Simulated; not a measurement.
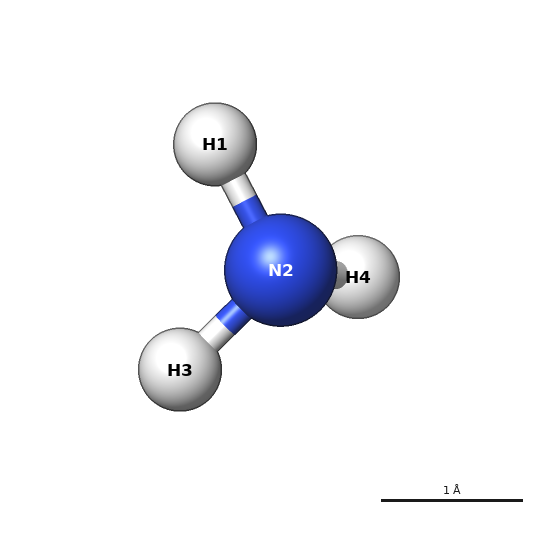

Orthographic view with a scale bar. The geometry was computed by an optimisation with PBE0-D4/def2-TZVP.

Write Cartesian coordinates in Å in the frame of the picture: x to the right, y up, z towards the viewer, origin at the mean of the atomic positions.

```xyz
4
NH3
H   -0.31   0.86   0.23
N    0.16  -0.03   0.23
H   -0.56  -0.74   0.16
H    0.71  -0.08  -0.62
```

The PBE0-D4/def2-TZVP relaxation behind this (4 atoms in its input) took 1.4 s on 2 threads of Arm Neoverse V1. The host was shared, and the program was a development build.
